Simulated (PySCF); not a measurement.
C$_{6}$H$_{6}$F (charge +1)

Input file:

```
{"job": {"kind": "sp", "xc": "PBE0", "basis": "ma-def2-SVP", "d3": "d3bj", "grid": 2}, "charge": 1, "multiplicity": 1}
F      2.513666     0.795384     0.802831
C      1.340778     0.424783     0.426054
C      0.953755    -0.910063     0.686122
C     -0.288195    -1.304033     0.286098
C     -1.202811    -0.380017    -0.393280
C     -0.720312     0.986207    -0.622382
C      0.521921     1.378452    -0.221530
H      1.655594    -1.575273     1.193689
H     -0.625416    -2.328992     0.468658
H     -2.173168    -0.346876     0.151897
H     -1.536656    -0.825497    -1.357571
H     -1.384381     1.694258    -1.127606
H      0.907803     2.388008    -0.378365
```

Command:

```sh
OMP_NUM_THREADS=1 python redox_run.py task.json out
```

Geometry: PBE0-D3(BJ)/def2-SVP.

Computed with DFT single point, gas phase, functional PBE0 in PySCF.

Predict the electron density and electron localisation function between the atoms.

C–F (1.29 Å): the density is about 2.7 e/Å³ at the midpoint; the ELF peaks at about 0.85 between the atoms; a polar covalent bond.
C–C (1.36 Å): the density is about 2.2 e/Å³ at the midpoint; the ELF peaks at about 0.95 between the atoms: a covalent bond.
C–H (1.09 Å): the density is about 2 e/Å³ at the midpoint; the ELF climbs to about 1 towards the hydrogen, as it does in any bond to H: an ordinary covalent bond to hydrogen.
C–C (1.41 Å): ρ is about 2 e/Å³ halfway; the ELF peaks at about 0.95 between the atoms: localised, covalent bonding.

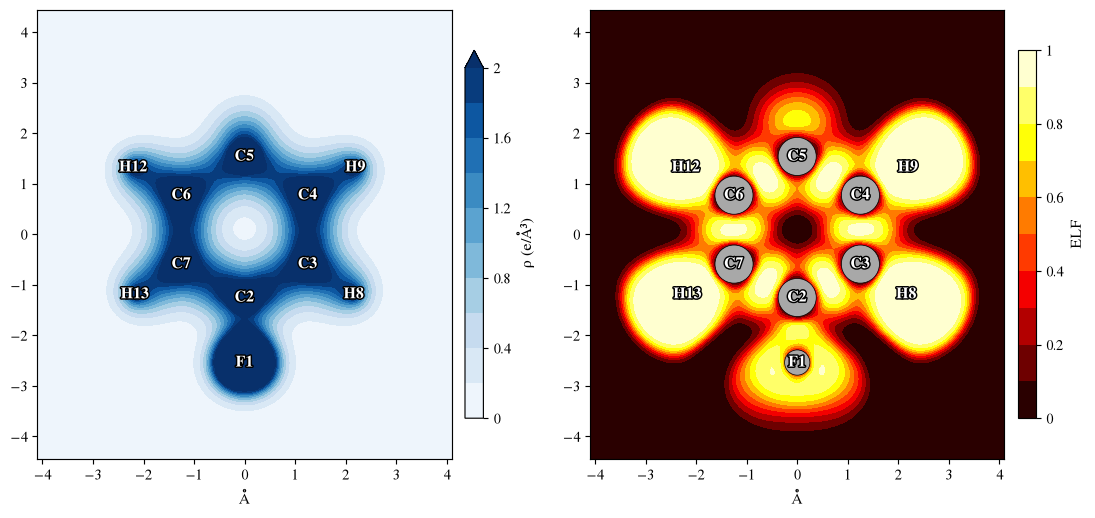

Computed electron density and electron localisation function on the plane of atoms C2, C7 and C6, in this order. Grey discs cover the atomic cores in the ELF map. 

The PySCF run behind this (13 atoms in its input) took 19 s (wall time) on one thread of Arm Neoverse N1, with a peak memory of 0.62 GiB. The host was shared, so the time is rough.
